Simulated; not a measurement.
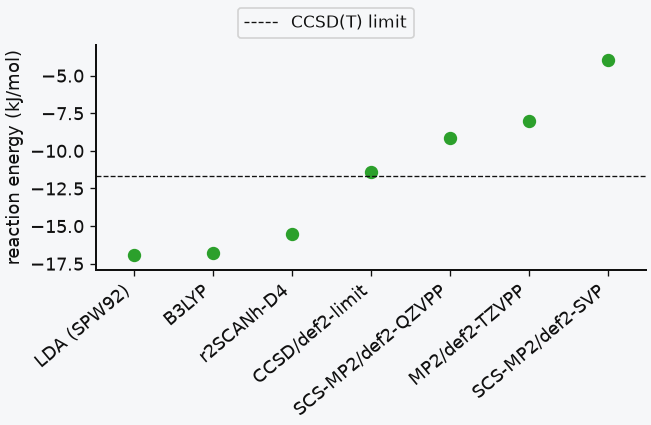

Electronic reaction energy of CH₆Cl₂Si₂ (Cl[SiH2]C[SiH2]Cl) + PH₃ (P) → SiPH₄Cl (P[SiH2]Cl) + CH₅ClSi (C[SiH2]Cl) (SMILES in brackets) at several levels (functionals in def2-TZVPP unless a basis is named), isolated molecules at PBE0-D4 triple-zeta geometries, minima by their frequencies, no zero-point or thermal terms. The line is frozen-core CCSD(T) at the basis limit (MP2 extrapolated from triple and quadruple zeta, plus CCSD(T) less MP2 in a smaller set). No dispersion term is added to B3LYP. The distance of SCS-MP2/def2-QZVPP, MP2/def2-TZVPP and SCS-MP2/def2-SVP to the limit includes basis error.

> What do zero-point energy and temperature add?

Zero-point change 6.9 kJ/mol; at 298.15 K and 1 bar the CCSD(T) limit plus thermal terms gives an enthalpy of reaction of −6.6 and a free energy of −11.1 kJ/mol (harmonic PBE0-D4 modes, ideal gas).

> Give the values.

```
             level  kJ/mol  less CCSD(T) limit
       LDA (SPW92)   −16.9                −5.2
             B3LYP   −16.8                −5.1
        r2SCANh-D4   −15.5                −3.8
   CCSD/def2-limit   −11.4                 0.3
SCS-MP2/def2-QZVPP    −9.1                 2.6
    MP2/def2-TZVPP    −8.0                 3.7
  SCS-MP2/def2-SVP    −4.0                 7.7
     CCSD(T) limit   −11.7                 0.0
```

Note: one conformer of each flexible molecule.
